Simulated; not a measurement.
# K on Ru(0001): change of the work function, part 2 of 3

How does K on the fcc site change the work function of Ru(0001) as the layer fills?

Plane-wave DFT, PBE, built-in PAW.

So far, work function, upper face (eV): step 2 (the clean slab) 5.05.

**3. The covered slab, k-mesh 4×4×1, coverage 0.111 ML**

System of this step: K/Ru(0001). The cell holds 37 atoms: 36 Ru and 1 K. Its edges and angles: a = 8.100 Å, b = 8.100 Å, c = 27.620 Å, α = 90.0°, β = 90.0°, γ = 60.0°. Vacuum lies along c.

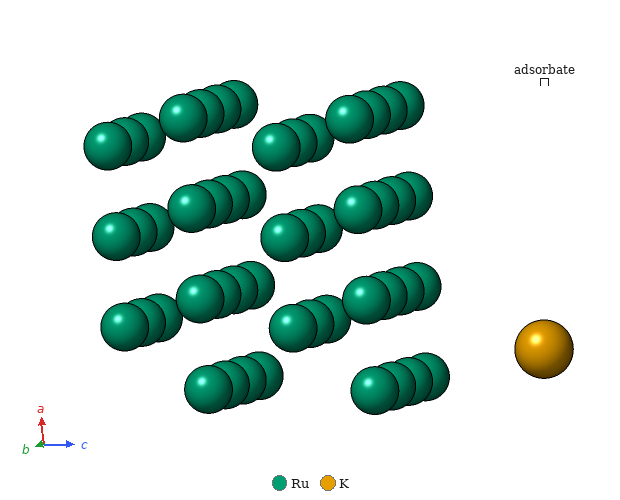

The cell of this step (ruthenium teal, potassium orange). Some periodic images of atoms are drawn too.

The clean slab as it ended is repeated in the plane and the adsorbate is set on one face; the cell's size fixes the coverage, and the k-mesh shrinks with it to keep the sampling density about even. Adsorbate and upper layers relax, since the dipole depends on the height.

input.yaml

```yaml
crystal:
  lattice:
    - [8.1, 0.0, 0.0]
    - [4.05, 7.0148057706, 0.0]
    - [0.0, 0.0, 27.6204225792]
  atoms:
    - { symbol: Ru, position: [0.2222222222, 0.2222222222, 0.3258458474] }
    - { symbol: Ru, position: [0.0, 0.0, 0.4032668207] }
    - { symbol: Ru, position: [0.2222222222, 0.2222222222, 0.4813897656] }
    - { symbol: Ru, position: [0.0, 0.0, 0.5568816773] }
    - { symbol: Ru, position: [0.2222222222, 0.5555555556, 0.3258458474] }
    - { symbol: Ru, position: [0.0, 0.3333333333, 0.4032668207] }
    - { symbol: Ru, position: [0.2222222222, 0.5555555556, 0.4813897656] }
    - { symbol: Ru, position: [0.0, 0.3333333333, 0.5568816773] }
    - { symbol: Ru, position: [0.2222222222, 0.8888888889, 0.3258458474] }
    - { symbol: Ru, position: [0.0, 0.6666666667, 0.4032668207] }
    - { symbol: Ru, position: [0.2222222222, 0.8888888889, 0.4813897656] }
    - { symbol: Ru, position: [0.0, 0.6666666667, 0.5568816773] }
    - { symbol: Ru, position: [0.5555555556, 0.2222222222, 0.3258458474] }
    - { symbol: Ru, position: [0.3333333333, 0.0, 0.4032668207] }
    - { symbol: Ru, position: [0.5555555556, 0.2222222222, 0.4813897656] }
    - { symbol: Ru, position: [0.3333333333, 0.0, 0.5568816773] }
    - { symbol: Ru, position: [0.5555555556, 0.5555555556, 0.3258458474] }
    - { symbol: Ru, position: [0.3333333333, 0.3333333333, 0.4032668207] }
    - { symbol: Ru, position: [0.5555555556, 0.5555555556, 0.4813897656] }
    - { symbol: Ru, position: [0.3333333333, 0.3333333333, 0.5568816773] }
    - { symbol: Ru, position: [0.5555555556, 0.8888888889, 0.3258458474] }
    - { symbol: Ru, position: [0.3333333333, 0.6666666667, 0.4032668207] }
    - { symbol: Ru, position: [0.5555555556, 0.8888888889, 0.4813897656] }
    - { symbol: Ru, position: [0.3333333333, 0.6666666667, 0.5568816773] }
    - { symbol: Ru, position: [0.8888888889, 0.2222222222, 0.3258458474] }
    - { symbol: Ru, position: [0.6666666667, 0.0, 0.4032668207] }
    - { symbol: Ru, position: [0.8888888889, 0.2222222222, 0.4813897656] }
    - { symbol: Ru, position: [0.6666666667, 0.0, 0.5568816773] }
    - { symbol: Ru, position: [0.8888888889, 0.5555555556, 0.3258458474] }
    - { symbol: Ru, position: [0.6666666667, 0.3333333333, 0.4032668207] }
    - { symbol: Ru, position: [0.8888888889, 0.5555555556, 0.4813897656] }
    - { symbol: Ru, position: [0.6666666667, 0.3333333333, 0.5568816773] }
    - { symbol: Ru, position: [0.8888888889, 0.8888888889, 0.3258458474] }
    - { symbol: Ru, position: [0.6666666667, 0.6666666667, 0.4032668207] }
    - { symbol: Ru, position: [0.8888888889, 0.8888888889, 0.4813897656] }
    - { symbol: Ru, position: [0.6666666667, 0.6666666667, 0.5568816773] }
    - { symbol: K, position: [0.1111111111, 0.1111111111, 0.6741541526] }
kpoints:
  mp_grid: { grid: [4, 4, 1] }
hamiltonian:
  xc: pbe
scf:
  occupations: { method: fermi_dirac, width: 0.1 }
  convergence: { dr2_threshold: 1.0e-08 }
efield:
  axis: 3
  dipole_correction: true
  ramp_position: 0.97
  ramp_width: 0.06
relax:
  f_tol: 0.02
  max_steps: 60
  constraints:
    - { sites: [0, 1, 4, 5, 8, 9, 12, 13, 16, 17, 20, 21, 24, 25, 28, 29, 32, 33] }
output:
  write_potential: true
  write_density: true
  volumetric_format: npy
```

On the command line:

```
> dft run input.yaml --threads 4 --pin off --max-ram 16384MiB --backend cpu --events-out ev --progress --plain --runs-dir out
```

Numbers of over 12 decimals in the logs are rounded to 6 here.

Output:

```text
[...]
Crystal: 37 atoms, lattice volume = 1569.390 Å³
Basis set: ecut = 420 eV, 30759 PW (Γ), exchange–correlation on 120×120×384 points (8 copies of the dense FFT grid, shifted against one another)
Bands: 351, of which v1, the nominal top of the filled ones, is band 293 counted from 1 (292 counted from 0)
Symmetry: 6 space group operations
[...]
k-points: 4 of 16 (time reversal used)
[...]
SCF iter   1: F=—  HF=-213154.221985 eV  |F-HF|=—  |Δ(HF+E_count)|=         —  Δρ=1.17e-2  dr2=2.82e1  ethr=1.77e-3  p=1.269 e·Å  D=1.46e-1 V/Å  ΔV_dip=-4.04 eV  dr2_dipole=9.26e0  V_vac-E_F(+/−)=0.80/4.84 eV  ⟨swp⟩=7.8  Hψ=5756  notcnv=0
[...]
SCF iter  11: F=-213153.713945 eV  HF=-213153.713945 eV  |F-HF|=6.64e-9  |Δ(HF+E_count)|=   5.51e-8  Δρ=2.90e-7  dr2=2.48e-9  ethr=1.71e-12  p=1.062 e·Å  D=1.22e-1 V/Å  ΔV_dip=-3.38 eV  dr2_dipole=1.47e-10  V_vac-E_F(+/−)=1.71/5.09 eV  ⟨swp⟩=9.0  Hψ=9096  notcnv=0
SCF 1 converged in 11 iterations: F = -213153.713945 eV  dr2 = 2.48e-9
[...]
relax step   1: F+E_penalty+E_count = -213153.71394511 eV  Δ(F+E_penalty+E_count) = +0.000e0 eV  max|allowed force component| = 5.120e-1 eV/Å  Δτ_max = 0.0000 Å  (11 SCF iters, accepted)
[...]
SCF iter   9: F=-213153.758128 eV  HF=-213153.758128 eV  |F-HF|=3.29e-9  |Δ(HF+E_count)|=   2.05e-8  Δρ=1.94e-7  dr2=1.04e-9  ethr=1.71e-12  p=1.024 e·Å  D=1.18e-1 V/Å  ΔV_dip=-3.26 eV  dr2_dipole=1.76e-11  V_vac-E_F(+/−)=1.83/5.09 eV  ⟨swp⟩=9.8  Hψ=9392  notcnv=0
SCF 2 converged in 9 iterations: F = -213153.758128 eV  dr2 = 1.04e-9
[...]
relax step   2: F+E_penalty+E_count = -213153.75812753 eV  Δ(F+E_penalty+E_count) = -4.418e-2 eV  max|allowed force component| = 3.760e-1 eV/Å  Δτ_max = 0.0988 Å  (9 SCF iters, accepted)
SCF iter   1: F=—  HF=-213153.793783 eV  |F-HF|=—  |Δ(HF+E_count)|=         —  Δρ=1.74e-3  dr2=2.57e-1  ethr=1.96e-4  p=1.024 e·Å  D=1.18e-1 V/Å  ΔV_dip=-3.26 eV  dr2_dipole=6.72e-2  V_vac-E_F(+/−)=1.84/5.10 eV  ⟨swp⟩=5.5  Hψ=3400  notcnv=0  defer=2
[...]
SCF iter   9: F=-213153.792868 eV  HF=-213153.792868 eV  |F-HF|=3.31e-8  |Δ(HF+E_count)|=   9.57e-8  Δρ=3.51e-7  dr2=2.68e-9  ethr=1.71e-12  p=0.935 e·Å  D=1.08e-1 V/Å  ΔV_dip=-2.98 eV  dr2_dipole=5.52e-11  V_vac-E_F(+/−)=2.12/5.09 eV  ⟨swp⟩=10.0  Hψ=10011  notcnv=0
SCF 3 converged in 9 iterations: F = -213153.792868 eV  dr2 = 2.68e-9
[...]
relax step   3: F+E_penalty+E_count = -213153.79286774 eV  Δ(F+E_penalty+E_count) = -3.474e-2 eV  max|allowed force component| = 6.289e-2 eV/Å  Δτ_max = 0.1950 Å  (9 SCF iters, accepted)
SCF iter   1: F=—  HF=-213153.791425 eV  |F-HF|=—  |Δ(HF+E_count)|=         —  Δρ=3.85e-4  dr2=1.37e-2  ethr=7.57e-6  p=0.935 e·Å  D=1.08e-1 V/Å  ΔV_dip=-2.98 eV  dr2_dipole=3.59e-3  V_vac-E_F(+/−)=2.11/5.09 eV  ⟨swp⟩=2.2  Hψ=2466  notcnv=0  defer=5
[...]
SCF iter   7: F=-213153.793964 eV  HF=-213153.793964 eV  |F-HF|=3.24e-8  |Δ(HF+E_count)|=   1.32e-7  Δρ=5.30e-7  dr2=6.73e-9  ethr=1.71e-12  p=0.947 e·Å  D=1.09e-1 V/Å  ΔV_dip=-3.02 eV  dr2_dipole=1.06e-9  V_vac-E_F(+/−)=2.08/5.09 eV  ⟨swp⟩=8.0  Hψ=10812  notcnv=0
SCF 4 converged in 7 iterations: F = -213153.793964 eV  dr2 = 6.73e-9
[...]
relax step   4: F+E_penalty+E_count = -213153.79396414 eV  Δ(F+E_penalty+E_count) = -1.096e-3 eV  max|allowed force component| = 1.020e-2 eV/Å  Δτ_max = 0.0239 Å  (7 SCF iters, accepted)
NSCF: frozen V_eff on 4 k-points
[...]
SCF converged after 7 iterations
Free energy (F): -213153.793964 eV
[...]
Internal energy: -213152.406121 eV  (E = F + TS)
E sigma→0 (E₀):  -213153.100043 eV
Entropy (-TS):   -1.387843 eV (-37.509 meV/atom)
Fermi energy:    5.086379 eV
Dipole field:    D = 0.109204 V/Å  (p = 0.947122 e·Å, saw-weighted, corrected)
Work function:   Φ+ = 2.0770 eV   Φ− = 5.0932 eV
[...]
--- Forces (eV/Å), atoms counted from 1 ---
  atom   1  Ru    -0.00516284    -0.00298077     0.44732010
  atom   2  Ru    -0.00497374    -0.00287159    -0.44904590
  atom   3  Ru     0.00123801     0.00071477    -0.00061536
  atom   4  Ru     0.00010329     0.00005963     0.00899636
  atom   5  Ru    -0.00404115     0.00233316     0.44705504
  atom   6  Ru    -0.00000000     0.00574318    -0.44904590
  atom   7  Ru     0.00313365    -0.00180921    -0.00034693
  atom   8  Ru    -0.00000000    -0.00011926     0.00899636
  atom   9  Ru     0.00000000     0.00596154     0.44732010
  atom  10  Ru     0.01950446    -0.01126091    -0.45344140
  atom  11  Ru     0.00000000    -0.00142954    -0.00061536
  atom  12  Ru     0.00155852    -0.00089981     0.00221079
  atom  13  Ru     0.00000000    -0.00466632     0.44705504
  atom  14  Ru     0.00497374    -0.00287159    -0.44904590
  atom  15  Ru     0.00000000     0.00361842    -0.00034693
  atom  16  Ru    -0.00010329     0.00005963     0.00899636
  atom  17  Ru     0.00404115     0.00233316     0.44705504
  atom  18  Ru     0.03001053     0.01732659    -0.43990947
  atom  19  Ru    -0.00313365    -0.00180921    -0.00034693
  atom  20  Ru    -0.00014808    -0.00008549     0.00163486
  atom  21  Ru     0.00852751    -0.00492336     0.44129689
  atom  22  Ru    -0.00000000    -0.03465318    -0.43990947
  atom  23  Ru    -0.00099071     0.00057198    -0.00174400
  atom  24  Ru    -0.00000000     0.00017098     0.00163486
  atom  25  Ru     0.00516284    -0.00298077     0.44732010
  atom  26  Ru    -0.00000000     0.02252181    -0.45344140
  atom  27  Ru    -0.00123801     0.00071477    -0.00061536
  atom  28  Ru    -0.00000000     0.00179962     0.00221079
  atom  29  Ru     0.00000000     0.00984672     0.44129689
  atom  30  Ru    -0.03001053     0.01732659    -0.43990947
  atom  31  Ru     0.00000000    -0.00114397    -0.00174400
  atom  32  Ru     0.00014808    -0.00008549     0.00163486
  atom  33  Ru    -0.00852751    -0.00492336     0.44129689
  atom  34  Ru    -0.01950446    -0.01126091    -0.45344140
  atom  35  Ru     0.00099071     0.00057198    -0.00174400
  atom  36  Ru    -0.00155852    -0.00089981     0.00221079
  atom  37  K     -0.00000000    -0.00000000    -0.01019805
  max |Σ_I F_I| component: 3.49e-5 eV/Å
--- Band table (eV) ---
  k-point 0: bands = [... 289 lower, 5.3949, 5.3970, 5.4002, 5.4029, 5.4029, 5.4081, 5.4081, 5.4319, ... 54 higher]
  k-point 1: bands = [... 289 lower, 5.0224, 5.0394, 5.0397, 5.0485, 5.1877, 5.2010, 5.2493, 5.3123, ... 54 higher]
  k-point 2: bands = [... 289 lower, 4.7854, 4.7997, 4.8132, 5.1050, 5.1100, 5.2530, 5.2546, 5.3114, ... 54 higher]
  k-point 3: bands = [... 289 lower, 4.7961, 4.9090, 4.9363, 4.9451, 5.1050, 5.1407, 5.1509, 5.1964, ... 54 higher]
--- Relaxed structure (4 steps of the walk, 4 accepted, 0 SCFs on fresh bases) ---
  F+E_penalty+E_count = -213153.79396414 eV   max|allowed force component| = 1.020e-2 eV/Å
  atoms:
    - { symbol: Ru, position: [0.222222, 0.222222, 0.3258458474] }
    - { symbol: Ru, position: [1.1111101403313757e-11, 1.1111101403313758e-11, 0.4032668207] }
    - { symbol: Ru, position: [0.222389, 0.222389, 0.481076] }
    - { symbol: Ru, position: [-0.000601475, -0.000601475, 0.556554] }
    - { symbol: Ru, position: [0.222222, 0.555556, 0.3258458474] }
    - { symbol: Ru, position: [1.1111084274872951e-11, 0.333333, 0.4032668207] }
    - { symbol: Ru, position: [0.222234, 0.555550, 0.481332] }
    - { symbol: Ru, position: [-0.000601475, 0.334536, 0.556554] }
    - { symbol: Ru, position: [0.222222, 0.888889, 0.3258458474] }
    - { symbol: Ru, position: [-2.2222279572048365e-11, 0.666667, 0.4032668207] }
    - { symbol: Ru, position: [0.222389, 0.888555, 0.481076] }
    - { symbol: Ru, position: [3.2260928571115066e-5, 0.666651, 0.557099] }
    - { symbol: Ru, position: [0.555556, 0.222222, 0.3258458474] }
    - { symbol: Ru, position: [0.333333, 1.1111101403313758e-11, 0.4032668207] }
    - { symbol: Ru, position: [0.555550, 0.222234, 0.481332] }
    - { symbol: Ru, position: [0.334536, -0.000601475, 0.556554] }
    - { symbol: Ru, position: [0.555556, 0.555556, 0.3258458474] }
    - { symbol: Ru, position: [0.333333, 0.333333, 0.4032668207] }
    - { symbol: Ru, position: [0.555550, 0.555550, 0.481332] }
    - { symbol: Ru, position: [0.332941, 0.332941, 0.557144] }
    - { symbol: Ru, position: [0.555556, 0.888889, 0.3258458474] }
    - { symbol: Ru, position: [0.333333, 0.666667, 0.4032668207] }
    - { symbol: Ru, position: [0.555955, 0.888689, 0.481133] }
    - { symbol: Ru, position: [0.332941, 0.667452, 0.557144] }
    - { symbol: Ru, position: [0.888889, 0.222222, 0.3258458474] }
    - { symbol: Ru, position: [0.666667, -2.222223468803195e-11, 0.4032668207] }
    - { symbol: Ru, position: [0.888555, 0.222389, 0.481076] }
    - { symbol: Ru, position: [0.666651, 3.226092857111118e-5, 0.557099] }
    - { symbol: Ru, position: [0.888889, 0.555556, 0.3258458474] }
    - { symbol: Ru, position: [0.666667, 0.333333, 0.4032668207] }
    - { symbol: Ru, position: [0.888689, 0.555955, 0.481133] }
    - { symbol: Ru, position: [0.667452, 0.332941, 0.557144] }
    - { symbol: Ru, position: [0.888889, 0.888889, 0.3258458474] }
    - { symbol: Ru, position: [0.666667, 0.666667, 0.4032668207] }
    - { symbol: Ru, position: [0.888689, 0.888689, 0.481133] }
    - { symbol: Ru, position: [0.666651, 0.666651, 0.557099] }
    - { symbol: K, position: [0.111111, 0.111111, 0.664384] }
```

It took 10 min on 4 threads of Arm Neoverse V1, shared host; peak memory 9.2 GiB; 29 min of CPU time.

Relaxation path:

| step | energy less that of the first step (eV) | largest force component (eV/Å) |
| --- | --- | --- |
| 1 | 0.0000 | 0.5120 |
| 2 | -0.0442 | 0.3760 |
| 3 | -0.0789 | 0.0629 |
| 4 | -0.0800 | 0.0102 |

Forces are held to the 6 operations that the run works with; a distortion that breaks them can't arise in this run.

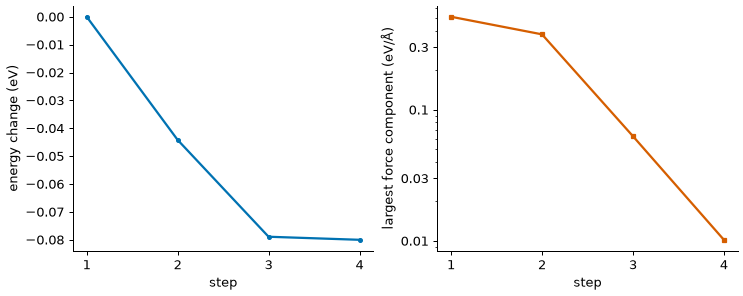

Energy and largest force along the relaxation.

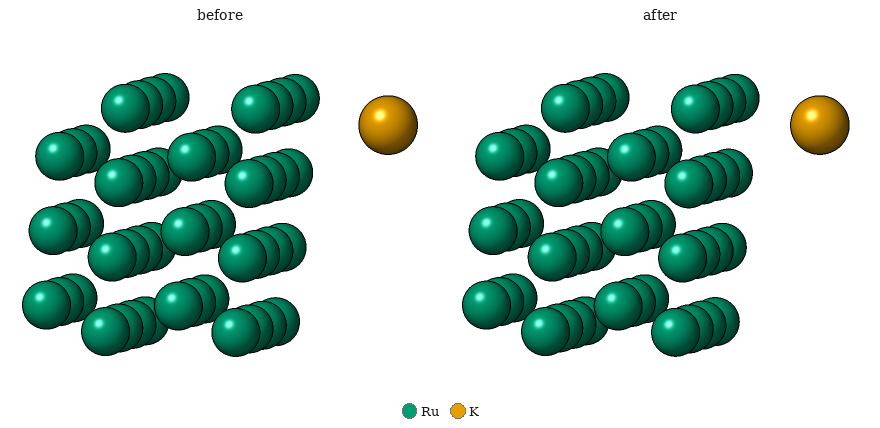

Before and after, at one scale.

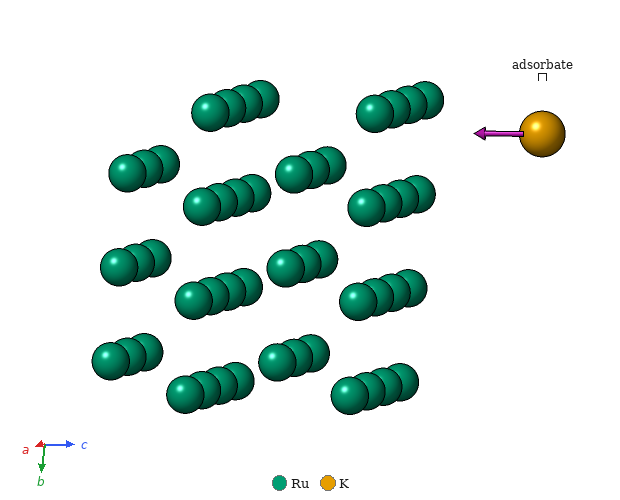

Displacements in the relaxation, exaggerated; the longest in the cell stands for 0.27 Å. Some periodic images of atoms are drawn too.

The atoms that moved most (Å):

```csv
atom,dx,dy,dz,length
K37,0.000,0.000,-0.270,0.270
Ru4,-0.007,-0.004,-0.009,0.012
Ru16,0.007,-0.004,-0.009,0.012
Ru8,0.000,0.008,-0.009,0.012
Ru32,0.005,-0.003,0.007,0.009
Ru20,-0.005,-0.003,0.007,0.009
Ru24,0.000,0.006,0.007,0.009
Ru27,-0.002,0.001,-0.009,0.009
```

Final coordinates:

```xyz
37
Lattice="8.1000 0.0000 0.0000 4.0500 7.0148 0.0000 0.0000 0.0000 27.6204" Properties=species:S:1:pos:R:3
Ru    2.7000    1.5588    9.0000
Ru    0.0000    0.0000   11.1384
Ru    2.7020    1.5600   13.2875
Ru   -0.0073   -0.0042   15.3723
Ru    4.0500    3.8971    9.0000
Ru    1.3500    2.3383   11.1384
Ru    4.0501    3.8971   13.2946
Ru    1.3500    2.3467   15.3723
Ru    5.4000    6.2354    9.0000
Ru    2.7000    4.6765   11.1384
Ru    5.4000    6.2330   13.2875
Ru    2.7002    4.6764   15.3873
Ru    5.4000    1.5588    9.0000
Ru    2.7000    0.0000   11.1384
Ru    5.4000    1.5589   13.2946
Ru    2.7073   -0.0042   15.3723
Ru    6.7500    3.8971    9.0000
Ru    4.0500    2.3383   11.1384
Ru    6.7499    3.8971   13.2946
Ru    4.0452    2.3355   15.3886
Ru    8.1000    6.2354    9.0000
Ru    5.4000    4.6765   11.1384
Ru    8.1024    6.2340   13.2891
Ru    5.4000    4.6820   15.3886
Ru    8.1000    1.5588    9.0000
Ru    5.4000    0.0000   11.1384
Ru    8.0980    1.5600   13.2875
Ru    5.4000    0.0002   15.3873
Ru    9.4500    3.8971    9.0000
Ru    6.7500    2.3383   11.1384
Ru    9.4500    3.8999   13.2891
Ru    6.7548    2.3355   15.3886
Ru   10.8000    6.2354    9.0000
Ru    8.1000    4.6765   11.1384
Ru   10.7976    6.2340   13.2891
Ru    8.0998    4.6764   15.3873
K     1.3500    0.7794   18.3506
```

Numbers from this step:

| Item | Value |
| --- | --- |
| energy at zero smearing | -213153.1000 eV |
| work function, upper face | 2.077 eV |
| work function, lower face | 5.093 eV |
| dipole along the normal | 0.9471 e·Å |
| step between the vacuum levels | -3.016 eV |

Running mean over 2.138 Å of the planar mean; the ramp of the sawtooth is left out. The electron's electrostatic potential energy less the Fermi level by z:

```
z (Å)  electron's electrostatic potential energy less the Fermi level (eV)
    4                                                                 5.09
    6                                                                 5.00
    8                                                                -6.25
   10                                                                -14.6
   12                                                                -14.7
   14                                                                -15.3
   16                                                                -11.4
   18                                                                 2.02
   20                                                                 1.96
   22                                                                 2.07
   24                                                                 2.08
```

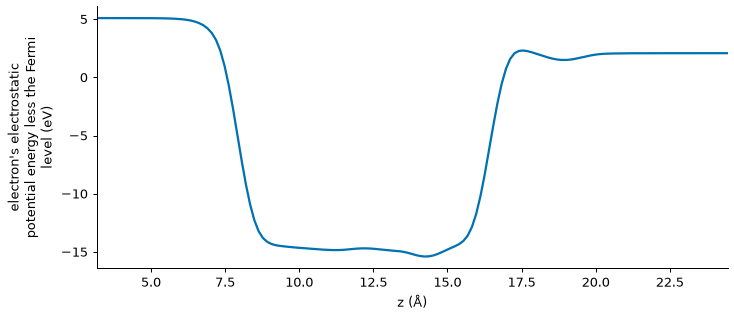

Electron's electrostatic potential energy less the Fermi level against z.

The relaxation took 4 steps and lowered the energy by 0.080 eV; the largest force on the free atoms ends at 0.010 eV/Å.

The covered face has 2.08 eV, -2.97 eV against the clean one; the bare back face has moved by +0.02 eV, a measure of how thin the slab is.

[end of part 2 of 3]

[Logs are printed without paths, hosts, clocks, repeated set-up lines and the standing remarks that a program may print on its own settings, such as how far it seeks lower states.]

[Hosts, paths, dates, database ids (printed as entryN), source tags and the programs' standing remarks are cut or masked in the printed files.]

[Maps of the electrostatic potential energy from the program leave out the sawtooth potential of an applied field or a dipole correction, so their vacuum need not be flat; planar profiles and work functions include it.]
